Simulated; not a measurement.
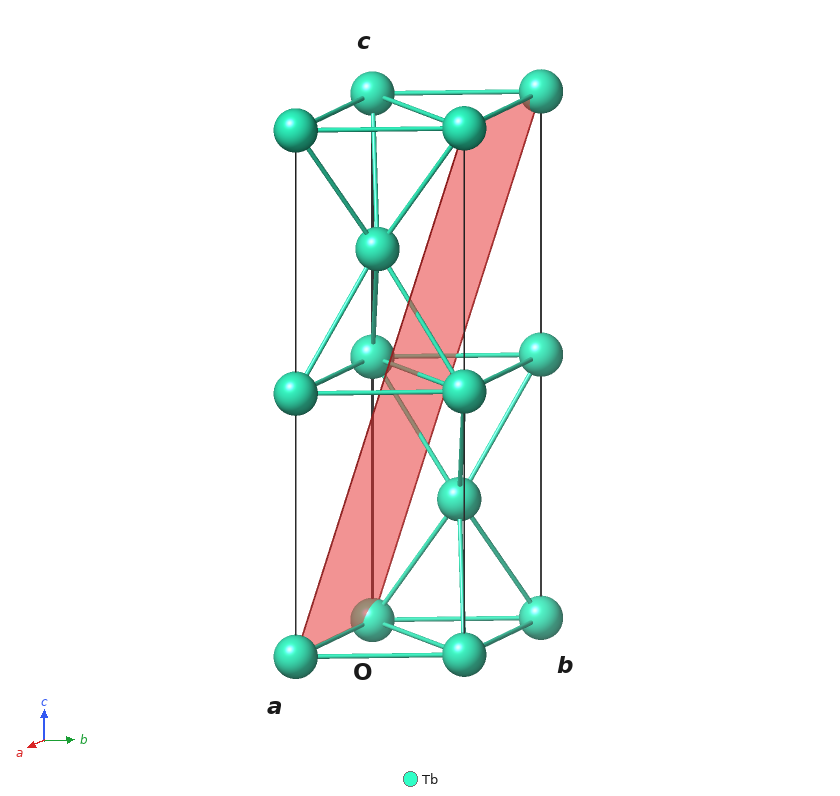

For Tb, the input geometry of an electronic-structure calculation (not necessarily at equilibrium); the starting structure was generated, so it need not be a known form of this composition: every member of one family of equally spaced planes, hx + ky + lz = a whole number, that cuts the unit cell is shaded (one member passes through the origin O). All values are computed from the atomic coordinates in the standard setting (tolerance 0.002 Å).

a = 3.579 Å, b = 3.579 Å, c = 11.516 Å, α = 90.00°, β = 90.00°, γ = 120.00°.

Question: Index the planes.

Answer: (0 1 −1), in four indices (0 1 −1 −1); the opposite sign names the same planes. The member next to the origin meets the axes a never, b at 1, c at −1.

Question: What is the spacing?

Answer: d = 2.993 Å.

Question: Which atoms of the cell lie in these planes (within 0.03 Å)?

Answer: 1 of the 4 Tb.

Timing: the PBE+U single point behind this (4 atoms in its input) took 57 s of wall time on 4 threads (processor not recorded). The program was a development build.
